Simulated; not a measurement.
# B on the Ag(111) surface

B atoms on one face of an Ag(111) slab of four planes, one for every nine atoms of the outermost plane. The atoms were relaxed with RPBE. Deeper planes are drawn paler.

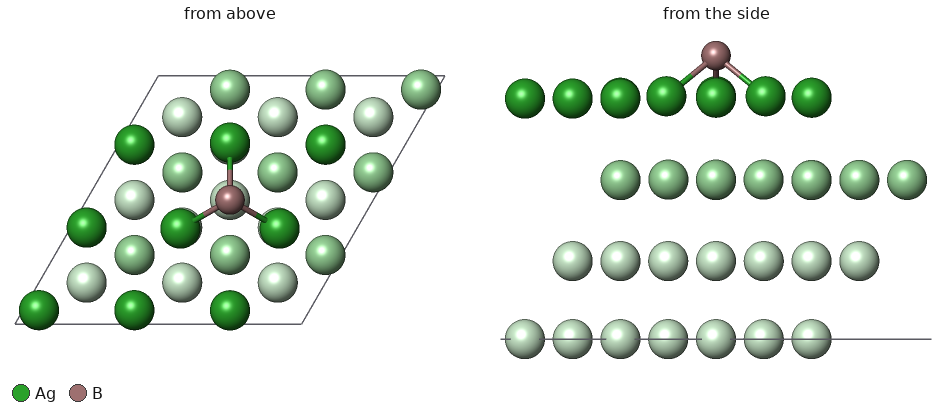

Each B sits in a hollow between three atoms, 1.27 Å above the outermost plane of Ag, with B–Ag distances of 2.13 Å. No atom of the second plane lies below it, which makes it the fcc hollow. Whether another site would be lower in energy isn't told by this run.

Cost of the run (relaxation of atoms, RPBE, Ag36B, 37 atoms, k-mesh 4×4×1, cutoff 420 eV): 11 min of wall time on 4 threads of Arm Neoverse V1, shared host.
